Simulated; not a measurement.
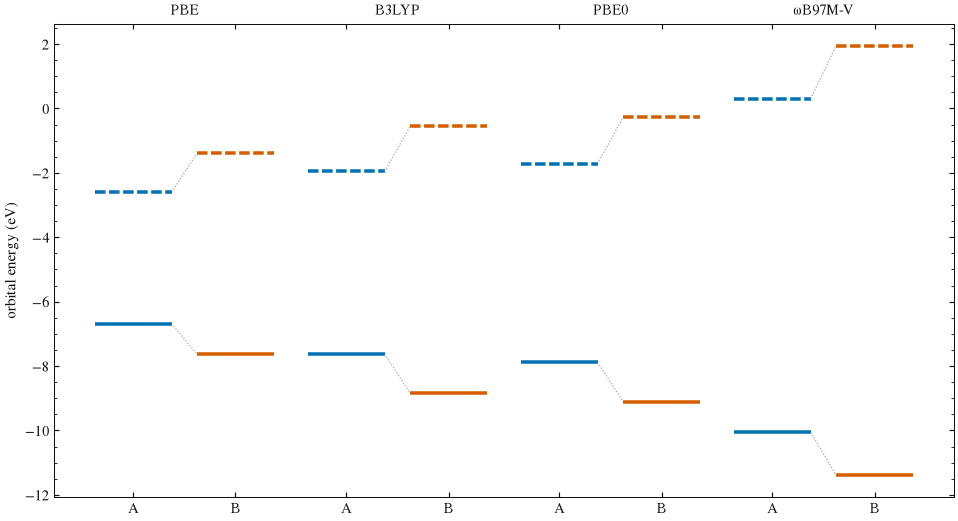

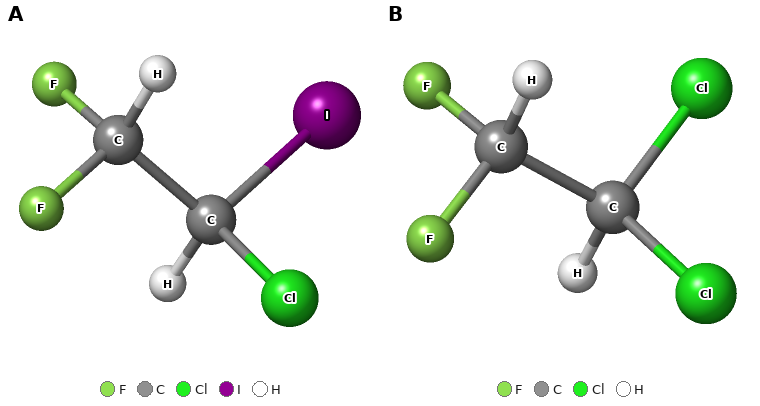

One change: A, C₂H₂ClF₂I (SMILES FC(F)[C@H](Cl)I), becomes B, C₂H₂Cl₂F₂ (SMILES FC(F)C(Cl)Cl). I on C is replaced by Cl. HOMO (solid) and LUMO (dashed) computed in def2-TZVPP at PBE0-D4/def2-TZVP geometries, both minima by their frequencies, gas phase. Empty levels above zero depend strongly on the basis.

Question: What does the change do to HOMO and LUMO?

Answer: PBE: the HOMO falls by 0.95 eV, the LUMO rises by 1.21 eV, and the separation goes from 4.08 to 6.24 eV. B3LYP: the HOMO falls by 1.21 eV, the LUMO rises by 1.40 eV, and the separation goes from 5.68 to 8.28 eV. PBE0: the HOMO falls by 1.23 eV, the LUMO rises by 1.44 eV, and the separation goes from 6.17 to 8.84 eV. ωB97M-V: the HOMO falls by 1.34 eV, the LUMO rises by 1.65 eV, and the separation goes from 10.36 to 13.35 eV.

Question: Do the functionals agree on the effect?

Answer: They agree on the direction for both levels; the HOMO shift lies between −1.34 and −0.95 eV and the LUMO shift between 1.21 and 1.65 eV, while the separations themselves differ by up to 7.1 eV between functionals.

Caveats: core potentials past krypton; spin-orbit coupling is left out, and with I it can shift these values; one conformer of each flexible molecule.
